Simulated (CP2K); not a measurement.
# SbH2BrO (SMILES [OH][SbH][Br]): PM6

Aim: the energy difference between two shapes of SbH2BrO at PM6, from 2 runs. 

Program for the calculation: CP2K 2026.2.

1 further run of the same task is left out (it didn't finish).

### Step 1. The molecule

SbH2BrO has 5 atoms, charge 0, and is taken as a singlet. SMILES: `[OH][SbH][Br]`. The shape comes from GFN2-xTB, which is rough for such elements, and wasn't checked as a minimum. This is one conformer, not always the lowest.

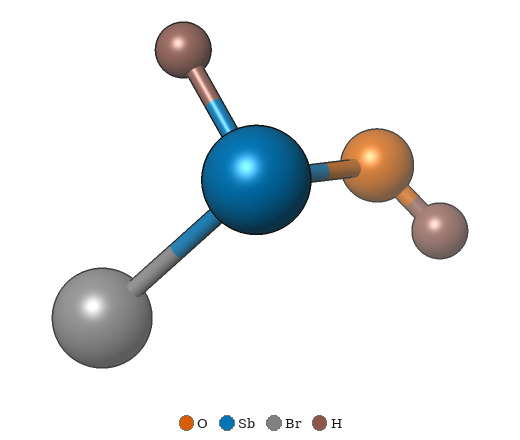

Viewed from a chosen angle; oxygen orange, antimony blue, bromine grey, hydrogen brown.

### Step 2. A single-point energy at PM6

Input file molecule.xyz:

```xyz
5

O     -1.128210     0.470300    -0.211560
Sb     0.784180     0.267810    -0.546620
Br     1.008900    -1.895710     0.704990
H     -1.701510     0.049480    -0.849980
H      1.036640     1.108110     0.903170
```

Input file calc.inp:

```
&GLOBAL
  PROJECT_NAME calc
  RUN_TYPE ENERGY
  PRINT_LEVEL MEDIUM
&END GLOBAL

&FORCE_EVAL
  METHOD QS
  &DFT
    &QS
      METHOD PM6
      EPS_DEFAULT 1.0E-10
      &SE
        &COULOMB
          CUTOFF [angstrom] 50
          RC_RANGE [angstrom] 0
        &END COULOMB
        &EXCHANGE
          CUTOFF [angstrom] 50
          RC_RANGE [angstrom] 0
        &END EXCHANGE
      &END SE
    &END QS
    &POISSON
      PERIODIC NONE
      POISSON_SOLVER ANALYTIC
    &END POISSON
    &SCF
      SCF_GUESS ATOMIC
      EPS_SCF 1.0E-07
      MAX_SCF 80
      ADDED_MOS 2
      &DIAGONALIZATION
        ALGORITHM STANDARD
      &END DIAGONALIZATION
      &MIXING
        METHOD DIRECT_P_MIXING
        ALPHA 0.4
      &END MIXING
    &END SCF
    &PRINT
      &MOMENTS
        PERIODIC F
        REFERENCE COM
        MAX_MOMENT 1
      &END MOMENTS
      &MO ON
        ENERGIES T
        OCCUPATION_NUMBERS T
        NDIGITS 6
        &EACH
          QS_SCF 0
        &END EACH
        ADD_LAST NUMERIC
      &END MO
      &HIRSHFELD OFF
      &END HIRSHFELD
    &END PRINT
  &END DFT
  ! atoms, cell and kinds
  &SUBSYS
    &CELL
      ABC 18.7 19 17.8
      PERIODIC NONE
    &END CELL
    &TOPOLOGY
      COORD_FILE_NAME molecule.xyz
      COORD_FILE_FORMAT XYZ
      &CENTER_COORDINATES
      &END CENTER_COORDINATES
    &END TOPOLOGY
  &END SUBSYS
&END FORCE_EVAL
```

Run with:

```bash
OMP_NUM_THREADS=1 cp2k.psmp calc.inp > calc.out
```

Standard output, shortened:

```text
CP2K| version string:                                       CP2K version 2026.2
[...]
 GLOBAL| Method name                                                        CP2K
[...]
 GLOBAL| Run type                                                         ENERGY
[...]
                             - Atoms:                                          5
[...]
                             - Spherical basis functions:                     24
[...]
 Number of electrons:                                                         20
[...]
     1 P_Mix/Diag. 0.40E+00    0.0     1.01053929       -21.9230440837 -2.19E+01
[...]
    25 DIIS/Diag.  0.75E-07    0.0     0.00000009       -24.7143405483 -7.11E-15
  *** SCF run converged in    25 steps ***
  Core-core repulsion energy [eV]:                            748.52447845084623
  Core Hamiltonian energy [eV]:                             -1106.70141974123089
  Two-electron integral energy [eV]:                         -628.66893226442926
  Electronic energy [eV]:                                   -1421.03588587344552
  Total energy [eV]:                                         -672.51140742259918
  Atomic reference energy [eV]:                               671.10235646619208
  Heat of formation [kcal/mol]:                               -32.49348955226222
[...]
 SE_DIPOLE| Moment [Debye]         -1.23592130      -1.78286222       2.36257907
 SE_DIPOLE| Derivative [a.u.]       0.00000000       0.00000000       0.00000000
 ENERGY| Total FORCE_EVAL ( QS ) energy [hartree]            -24.714340548342406
[...]
```

Wall time 1.4 s (1 thread of Intel Xeon Platinum 8259CL at 2.50GHz (Skylake/Cascade Lake), shared host); peak memory 0.19 GiB.

### Step 3. The distorted shape, same level

Input file molecule.xyz:

```xyz
5

O     -1.085894     0.455969    -0.152685
Sb     0.795398     0.212816    -0.532476
Br     1.069673    -1.875638     0.738335
H     -1.680436    -0.014715    -0.827661
H      1.057431     1.162876     0.886294
```

Input file qs.inp:

```
&GLOBAL
 PROJECT qs
 RUN_TYPE ENERGY
 PRINT_LEVEL MEDIUM
&END

&FORCE_EVAL
 METHOD Quickstep
 &DFT
  &QS
   METHOD PM6
   EPS_DEFAULT 1.0E-10
   &SE
    &COULOMB
     CUTOFF [angstrom] 50
     RC_RANGE [angstrom] 0
    &END
    &EXCHANGE
     CUTOFF [angstrom] 50
     RC_RANGE [angstrom] 0
    &END
   &END
  &END
  &POISSON
   PERIODIC NONE
   POISSON_SOLVER ANALYTIC
  &END
  &SCF
   SCF_GUESS ATOMIC
   EPS_SCF 1.0E-07
   MAX_SCF 80
   ADDED_MOS 2
   &DIAGONALIZATION
    ALGORITHM STANDARD
   &END
   &MIXING
    METHOD DIRECT_P_MIXING
    ALPHA 0.4
   &END
  &END
  &PRINT
   &MOMENTS
    PERIODIC F
    REFERENCE COM
    MAX_MOMENT 1
   &END
   &MO ON
    ENERGIES T
    OCCUPATION_NUMBERS T
    NDIGITS 6
    &EACH
     QS_SCF 0
    &END
    ADD_LAST NUMERIC
   &END
   &HIRSHFELD OFF
   &END
  &END
 &END
 &SUBSYS
  &CELL
   ABC 18.8 19 17.7
   PERIODIC NONE
  &END
  &TOPOLOGY
   COORD_FILE_NAME molecule.xyz
   COORD_FILE_FORMAT XYZ
   &CENTER_COORDINATES
   &END
  &END
 &END
&END
```

Run with:

```bash
OMP_NUM_THREADS=1 cp2k.psmp -i qs.inp > qs.out 2>&1
```

Standard output, shortened:

```text
CP2K| version string:                                       CP2K version 2026.2
[...]
 GLOBAL| Method name                                                        CP2K
[...]
 GLOBAL| Run type                                                         ENERGY
[...]
                             - Atoms:                                          5
[...]
                             - Spherical basis functions:                     24
[...]
 Number of electrons:                                                         20
[...]
     1 P_Mix/Diag. 0.40E+00    0.0     1.00413181       -21.9527717930 -2.20E+01
[...]
    20 DIIS/Diag.  0.61E-07    0.0     0.00000006       -24.7083379507 -8.53E-14
  *** SCF run converged in    20 steps ***
  Core-core repulsion energy [eV]:                            750.30333083581581
  Core Hamiltonian energy [eV]:                             -1106.54114976434266
  Two-electron integral energy [eV]:                         -632.22049900847787
  Electronic energy [eV]:                                   -1422.65139926858160
  Total energy [eV]:                                         -672.34806843276579
  Atomic reference energy [eV]:                               671.10235646619208
  Heat of formation [kcal/mol]:                               -28.72680266596068
[...]
 SE_DIPOLE| Moment [Debye]         -1.05126310      -1.41971204       2.45567570
 SE_DIPOLE| Derivative [a.u.]       0.00000000       0.00000000       0.00000000
 ENERGY| Total FORCE_EVAL ( QS ) energy [hartree]            -24.708337950654084
[...]
```

Run time: 1.4 s. Hardware: 1 thread of Intel Xeon Platinum 8259CL at 2.50GHz (Skylake/Cascade Lake), shared host; peak memory 0.19 GiB.

### Step 4. What came out

Level: PM6.

| quantity | value |
| --- | --- |
| first shape: total energy | -24.71434 Eh |
| first shape: dipole moment | 3.21 D |
| first shape: HOMO energy | -9.88 eV |
| first shape: LUMO energy | -0.36 eV |
| first shape: HOMO–LUMO gap | 9.52 eV |
| first shape: heat of formation | -32.5 kcal/mol |
| distorted shape: total energy | -24.70834 Eh |
| distorted shape: dipole moment | 3.03 D |
| distorted shape: HOMO energy | -9.76 eV |
| distorted shape: LUMO energy | -0.21 eV |
| distorted shape: HOMO–LUMO gap | 9.55 eV |
| distorted shape: heat of formation | -28.7 kcal/mol |
| energy change with the atoms displaced | 0.163 eV |

What this shows: With the atoms displaced the energy rises by 0.16 eV (15.8 kJ/mol). The first shape isn't relaxed at this level, so the change isn't measured from a minimum.
